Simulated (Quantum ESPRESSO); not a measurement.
# Band gap under strain: puckered SnTe monolayer

Runs of a puckered SnTe monolayer, by PBE in Quantum ESPRESSO; each point is a run of its own. Spin–orbit coupling is left out.

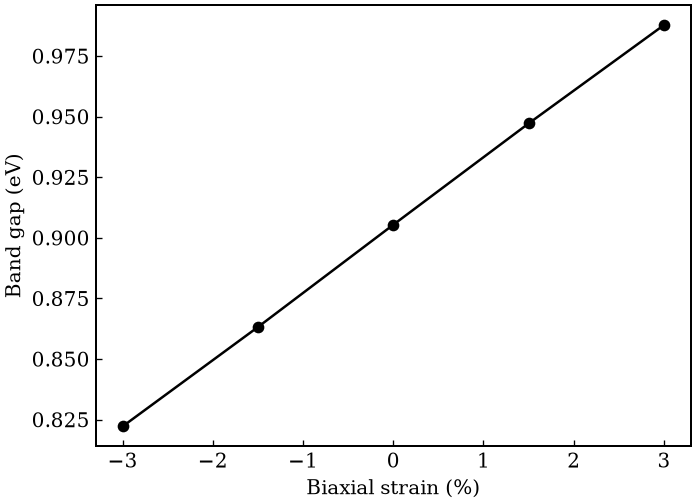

The gap is 0.91 eV in the starting cell, from which the strain counts, 0.82 eV at −3 % and 0.99 eV at +3 %. The gaps are taken between the mesh's k-points, so a finer mesh can make them a little smaller.

| Biaxial strain (%) | Band gap (eV) |
| --- | --- |
| −3 | 0.822 |
| −1.5 | 0.863 |
| 0 | 0.905 |
| 1.5 | 0.947 |
| 3 | 0.988 |

Unless a measurement is named, the values are calculated.

Cost of the run (Quantum ESPRESSO, whole script of 5 runs, PBE, SnTe, k-mesh 8×8×1, cutoff 60 Ry): 24 min of wall time on 4 MPI ranks of Arm Neoverse V2, shared host.

[This study's Quantum ESPRESSO runs used version 7.5.]
